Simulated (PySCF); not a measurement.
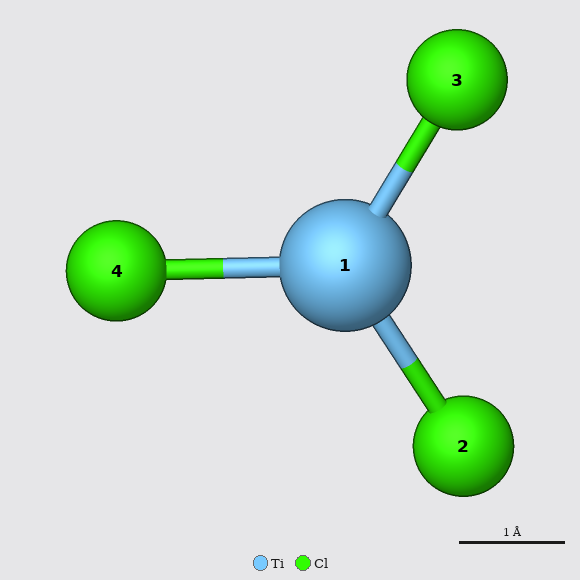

Atoms carry their numbers in the input. The species is neutral and a spin doublet. Computed geometry: PBE0-D3(BJ)/def2-SVP optimisation. No frequency run is at hand to confirm it as a minimum. Other spin states may lie lower.

Give the bond lengths.

```tsv
bond	length (Å)
Ti1–Cl2	2.185
Ti1–Cl3	2.185
Ti1–Cl4	2.186
```

Timing: the PBE0-D3(BJ)/def2-SVP geometry optimisation behind this (4 atoms in its input) needed 32 s of wall time on one thread (processor not recorded).
